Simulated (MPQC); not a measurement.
# One shape, several levels: AlH3 (SMILES [H][Al]([H])[H])

Aim: a comparison of 3 runs (HF/cc-pVTZ, B3LYP/6-31G*, MP2/6-31G*) of AlH3. 

Program for the calculation: MPQC 2.3.1.

1 further run of the same task is left out (set aside as unsound or not needed).

**1. Starting point**

AlH3 has 4 atoms, charge 0, and is taken as a singlet. As SMILES, `[H][Al]([H])[H]`. The shape comes from GFN2-xTB, which is rough for such elements, and wasn't checked as a minimum.

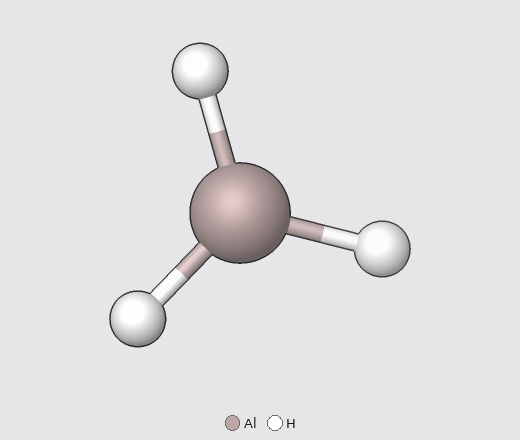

Viewed from a chosen angle; aluminium light grey, hydrogen white.

**2. Energy and gradient at HF/cc-pVTZ (run 1)**

The input, input.in:

```
% AlH3
molecule<Molecule>: (
  symmetry = c1
  unit = angstrom
  { atoms geometry } = {
    Al [ -0.000010    -0.000020     0.000020 ]
    H  [ 1.552650    -0.030520     0.014610 ]
    H  [ -0.749810     1.359840    -0.019120 ]
    H  [ -0.802830    -1.329300     0.004480 ]
  }
)
basis<GaussianBasisSet>: (
  name = "cc-pVTZ"
  molecule = $:molecule
  basisdir = "."
  puream = yes
)
mpqc: (
  checkpoint = no
  savestate = no
  restart = no
  do_energy = yes
  do_gradient = yes
  optimize = no
  mole<CLHF>: (
    molecule = $:molecule
    basis = $:basis
    total_charge = 0
    memory = 1000000000
    print_evals = yes
    print_npa = yes
    maxiter = 120
    value_accuracy = 1e-08
    guess_wavefunction<ExtendedHuckelWfn>: (
      molecule = $:molecule
      total_charge = 0
      multiplicity = 1
      basis<GaussianBasisSet>: (
        name = "STO-3G"
        molecule = $:molecule
      )
    )
  )
)
```

The basis set cc-pVTZ is read from a file made from the Basis Set Exchange's data (not shown).

Launch:

```bash
$ mpqc -o input.out input.in
```

The program printed:

```text
MPQC: Massively Parallel Quantum Chemistry
[...]
  CLSCF::init: total charge = 0
[...]
  nbasis = 76
[...]
  iter     1 energy = -240.4479463443 delta = 1.69743e-01
[...]
  LUMO is     9   A =   0.033024
  total scf energy = -243.6436111706
[...]
Value of the MolecularEnergy: -243.6436111706
  Gradient of the MolecularEnergy:
      1   -0.0000219217
      2   -0.0000213579
      3    0.0000029787
      4   -0.0087084118
      5    0.0001709422
      6   -0.0000829944
      7    0.0042095229
      8   -0.0076378568
      9    0.0001063211
     10    0.0045208106
     11    0.0074882725
     12   -0.0000263054
[...]
      symmetry = c1
[...]
```

Run time: 8.7 s. Hardware: 1 thread of Arm Neoverse V2, shared host; peak memory 0.45 GiB.

**3. Energy and gradient at B3LYP/6-31G(d) (spherical functions) (run 2)**

The input, mol.in:

```
% emacs should use -*- KeyVal -*- mode
molecule<Molecule>: (
    symmetry = c1
    unit = bohr
    { atoms geometry } = {
        Al [ -0.00001890  -0.00003779   0.00003779 ]
        H  [ 2.93408327  -0.05767444   0.02760890 ]
        H  [ -1.41693555   2.56972517  -0.03613156 ]
        H  [ -1.51712882  -2.51201294   0.00846597 ]
    }
)
basis<GaussianBasisSet>: (
    name = "6-31G*"
    molecule = $:molecule
    basisdir = "."
    puream = yes
)
mpqc: (
    checkpoint = no
    savestate = no
    restart = no
    do_energy = yes
    do_gradient = yes
    optimize = no
    mole<CLKS>: (
        molecule = $:molecule
        basis = $:basis
        total_charge = 0
        memory = 1000000000
        print_evals = yes
        print_npa = yes
        maxiter = 120
        value_accuracy = 1e-08
        functional<StdDenFunctional>: ( name = "B3LYP" )
        integrator<RadialAngularIntegrator>: ( grid = xfine )
        guess_wavefunction<CLHF>: (
            molecule = $:molecule
            total_charge = 0
            memory = 1000000000
            value_accuracy = 1e-3
            basis<GaussianBasisSet>: (
                name = "STO-3G"
                molecule = $:molecule
            )
        )
    )
)
```

The basis set 6-31G* is read from a file made from the Basis Set Exchange's data (not shown).

Launch:

```bash
$ mpqc mol.in > mol.out
```

The program printed:

```text
MPQC: Massively Parallel Quantum Chemistry
[...]
      CLSCF::init: total charge = 0
[...]
      nbasis = 12
[...]
      iter     1 energy = -240.3668107141 delta = 5.90897e-01
[...]
  Integrated electron density error = 0.000522074929
  iter     1 energy = -244.0965403384 delta = 2.84935e-01
  Integrated electron density error = 0.000017814204
  iter     2 energy = -244.1982067833 delta = 4.16271e-02
[...]
  Integrated electron density error = 0.000000002879
  iter     9 energy = -244.2021397357 delta = 4.74125e-06
  Integrated electron density error = 0.000000002880
  iter    10 energy = -244.2021397357 delta = 4.05084e-07
  Integrated electron density error = 0.000000002879
  iter    11 energy = -244.2021397357 delta = 6.60381e-08
[...]
  LUMO is     9   A =  -0.069895
  total scf energy = -244.2021397357
[...]
  Integrated electron density error = -0.000000004629
  Total Gradient:
[...]
Value of the MolecularEnergy: -244.2021397357
  Gradient of the MolecularEnergy:
      1   -0.0000218104
      2   -0.0000210692
      3    0.0000025100
      4   -0.0105503377
      5    0.0002071604
      6   -0.0001001524
      7    0.0050990710
      8   -0.0092508271
      9    0.0001291029
     10    0.0054730771
     11    0.0090647358
     12   -0.0000314605
[...]
        symmetry = c1
[...]
```

It took 3.9 s on 1 thread of Arm Neoverse V2, shared host.

**4. Energy and forces at MP2/6-31G(d) (spherical functions) (run 3)**

The input, mol.in:

```
molecule<Molecule>: (
    symmetry = c1
    unit = angstrom
    { atoms geometry } = {
        Al [ -0.000010 -0.000020 0.000020 ]
        H  [ 1.552650 -0.030520 0.014610 ]
        H  [ -0.749810 1.359840 -0.019120 ]
        H  [ -0.802830 -1.329300 0.004480 ]
    }
)
basis<GaussianBasisSet>: (
    name = "6-31G*"
    molecule = $:molecule
    basisdir = "."
    puream = yes
)
mpqc: (
    checkpoint = no
    savestate = no
    restart = no
    do_energy = yes
    do_gradient = yes
    optimize = no
    mole<MBPT2>: (
        molecule = $:molecule
        basis = $:basis
        memory = 1000000000
        method = mp
        nfzc = 5
        reference<CLHF>: (
            molecule = $:molecule
            basis = $:basis
            total_charge = 0
            memory = 1000000000
            print_evals = yes
            maxiter = 120
            value_accuracy = 1e-08
            guess_wavefunction<CLHF>: (
                molecule = $:molecule
                total_charge = 0
                memory = 1000000000
                value_accuracy = 1e-3
                basis<GaussianBasisSet>: (
                    name = "STO-3G"
                    molecule = $:molecule
                )
            )
        )
    )
)
```

The basis set 6-31G* is read from a file made from the Basis Set Exchange's data (not shown).

Launch:

```bash
$ mpqc mol.in > mol.out
```

The program printed:

```text
MPQC: Massively Parallel Quantum Chemistry
[...]
      CLSCF::init: total charge = 0
[...]
      nbasis = 12
[...]
      iter     1 energy = -240.3668107992 delta = 5.90897e-01
[...]
  LUMO is     9   A =   0.034702
  total scf energy = -243.6146515437
[...]
  MP2 correlation energy [au]:         -0.052541451704
  MP2 energy [au]:                   -243.667192995406
[...]
Value of the MolecularEnergy: -243.6671929954
  Gradient of the MolecularEnergy:
      1   -0.0000228724
      2   -0.0000220779
      3    0.0000026402
      4   -0.0110734003
      5    0.0002174339
      6   -0.0001051515
      7    0.0053518812
      8   -0.0097094182
      9    0.0001355461
     10    0.0057443915
     11    0.0095140622
     12   -0.0000330348
[...]
        symmetry = c1
[...]
```

Wall time 0.47 s (1 thread of Arm Neoverse V2, shared host).

**5. Overview of the runs**

```
run                               level  starting guess  integration grid  energy (Eh)  HOMO energy (eV)  LUMO energy (eV)  HOMO–LUMO gap (eV)  wall time
  1                          HF/cc-pVTZ   huckel STO-3G                 –  -243.643611            -11.82              0.90               12.72      8.7 s
  2  B3LYP/6-31G* (spherical functions)          STO-3G             xfine  -244.202140             -8.40             -1.90                6.50      3.9 s
  3    MP2/6-31G* (spherical functions)          STO-3G                 –  -243.667193            -11.78              0.94               12.72     0.47 s
```

**6. Results**

| quantity | value |
| --- | --- |
| run 3: total energy | -243.66719 Eh |
| run 3: HOMO energy (Hartree–Fock orbitals) | -11.78 eV |
| run 3: LUMO energy (Hartree–Fock orbitals) | 0.94 eV |
| run 3: HOMO–LUMO gap (Hartree–Fock orbitals) | 12.72 eV |
| run 3: correlation energy (5 core orbitals frozen) | -52.5 mEh |
| run 3: largest force on an atom | 0.571 eV/Å |

All runs together took 13 s, the longest 8.7 s.
